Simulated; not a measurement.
# Relaxation around a Cd interstitial in CdTe

A Cd interstitial in CdTe, a crystal with space group F4̄3m: neutral, in a supercell of 55 atoms. The atoms were relaxed with r²SCAN.

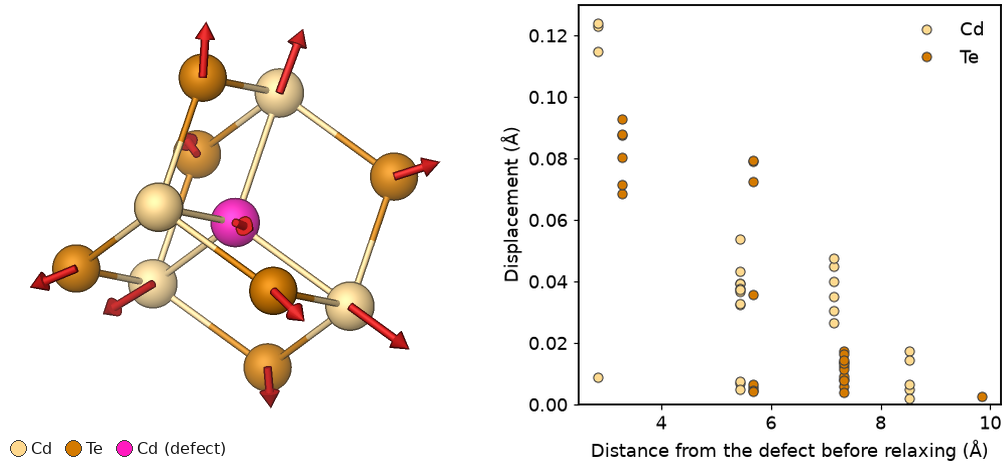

Left: the surroundings of the defect before relaxing, with arrows 12 times as long as the displacements. Right: how far each other atom moves.

The nearest neighbours of the Cd atom are four Cd. Their distance from it grows from 2.84 to 2.93 Å on average. The largest displacement of another atom is 0.12 Å; beyond 7.0 Å, half the shortest distance between a defect and its periodic image, no atom moves by more than 0.05 Å.

Run time: 11 s on 1 × NVIDIA H100 80GB HBM3 with 10 threads of AMD EPYC 7R13 (Zen 3), shared host (relaxation of atoms, r2SCAN, Cd28Te27, 55 atoms, k-mesh 1×1×1, cutoff 500 eV).
